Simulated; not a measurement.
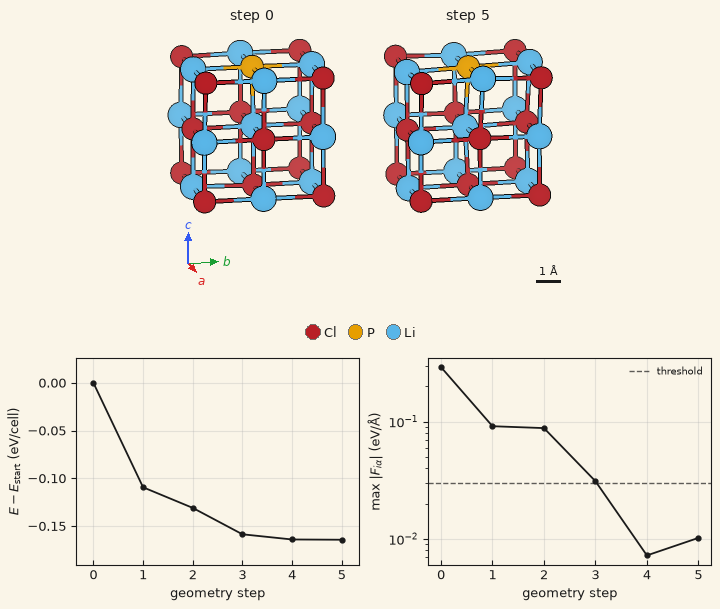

First and last geometry of a relaxation of a defect cell of composition Cl31PLi32, with the history of the run. A ball-and-stick model of the atoms within 5.0 Å of the atom that moves most (axes of the cell of the calculation (origin shifted)), seen slightly off an axis.

Computed with DFT, PBEsol, PAW, plane waves. Settings: plane-wave cutoff 420 eV; k-point mesh 1 × 1 × 1; mesh shifted by (0.25, 0.25, 0.25); no spin polarisation; atoms relaxed in a fixed cell; force threshold 0.03 eV/Å; at most 80 steps.

Read the history and describe the run.

It converged. Over 5 geometry steps the energy falls by 0.164 eV per cell of the calculation. The largest force component goes from 0.29 to 0.01 eV/Å. A Li atom moves most: 0.19 Å along [−1 −3 −1]. By element the largest moves are Li 0.19 Å, Cl 0.13 Å, P 0.05 Å. The lattice vectors keep their values. Among the contacts that change: Cl–Li 2.490 → 2.610 Å, Li–P 2.497 → 2.608 Å, Cl–Li 2.593 → 2.484 Å, Cl–Li 2.504 → 2.603 Å. Bond angles that change, for instance: Cl–Li–P 91.4° → 84.7°, Cl–Li–Cl 90.2° → 85.0°, Cl–Li–P 177.4° → 172.9°.

```csv
step,"E − E(0), meV/atom","largest force component, eV/Å"
0,0.00,0.2914
1,-1.71,0.0914
2,-2.05,0.0881
3,-2.48,0.0311
4,-2.56,0.0072
5,-2.57,0.0102
```

Time and hardware: a run of the PBEsol relaxation behind this (64 atoms in its input) needed 58 s of wall time on 7 threads of Arm Neoverse V2. Launch command: `dft run in.yaml --threads 7 --pin off --max-ram 13300MiB --runs-dir r --events-out ev --progress --plain`. The host was shared, and the program was a development build.
